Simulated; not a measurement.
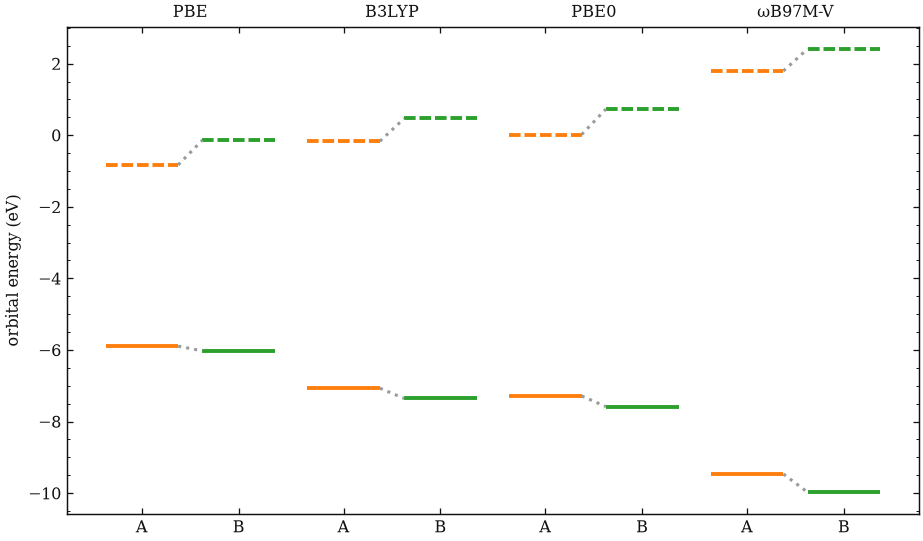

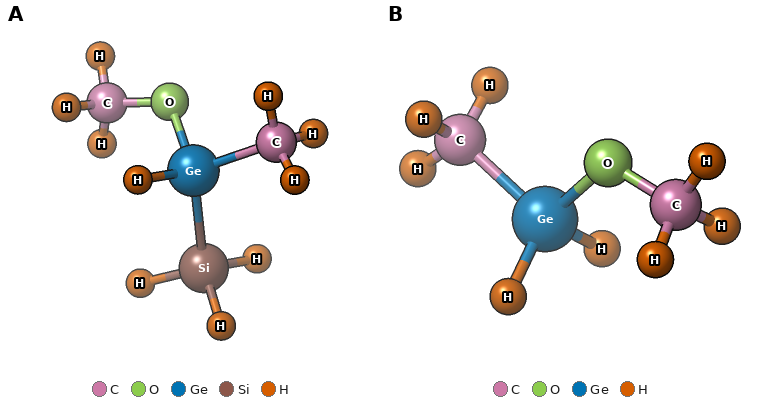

One change: A, C₂H₁₀GeOSi (SMILES C[O][Ge@H]([CH3])[SiH3]), becomes B, C₂H₈GeO (SMILES C[O][GeH2][CH3]). SiH₃ on Ge is replaced by H. HOMO (solid) and LUMO (dashed) computed in def2-TZVPP at PBE0-D4/def2-TZVP geometries, both minima by their frequencies, gas phase. Empty levels above zero depend strongly on the basis.

Question: What does the change do to HOMO and LUMO?

Answer: PBE: the HOMO falls by 0.13 eV, the LUMO rises by 0.69 eV, and the separation goes from 5.06 to 5.89 eV. B3LYP: the HOMO falls by 0.29 eV, the LUMO rises by 0.63 eV, and the separation goes from 6.90 to 7.82 eV. PBE0: the HOMO falls by 0.30 eV, the LUMO rises by 0.71 eV, and the separation goes from 7.30 to 8.31 eV. ωB97M-V: the HOMO falls by 0.51 eV, the LUMO rises by 0.62 eV, and the separation goes from 11.26 to 12.39 eV.

Question: Do the functionals agree on the effect?

Answer: They agree on the direction for both levels; the HOMO shift lies between −0.51 and −0.13 eV and the LUMO shift between 0.62 and 0.71 eV, while the separations themselves differ by up to 6.5 eV between functionals.

Known limits of this run: one conformer of each flexible molecule.
